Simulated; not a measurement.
# Bond angles in Na₂Ca₂Mg₆Al₆Fe₂Si₁₅O₅₀ glass

A Na₂Ca₂Mg₆Al₆Fe₂Si₁₅O₅₀ glass at 2.81 g/cm³. 83 atoms were held at 3000 K as a melt, then quenched to 300 K at 10 K/ps, with Guillot and Sator's pair potential (2007) with the boron terms of Wang and co-workers (2018). After that the atoms were relaxed with PBE in the fixed cell. At this density PBE finds a pressure of 2.4 GPa: the cell would rather grow.

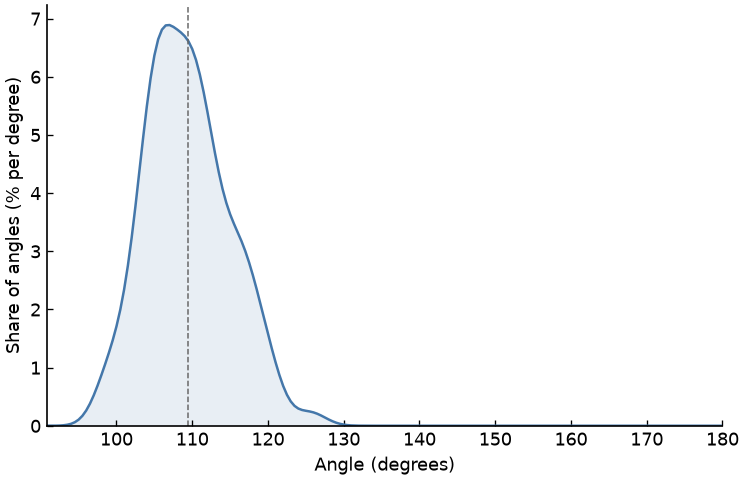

The O–Si–O angles average 109.4° with a standard deviation of 5.4°; every Si atom has four neighbours, and a regular tetrahedron has 109.5° (dashed). The curve is smoothed by 2°.

Unless a measurement is named, the values are calculated.

Measured cost: 4.6 min on 4 threads of Intel Xeon 6975P-C (Granite Rapids), shared host (relaxation of atoms, PBE, spin-polarised, Na2Ca2Mg6Al6Fe2Si15O50, 83 atoms, k-mesh 1×1×1, cutoff 420 eV).
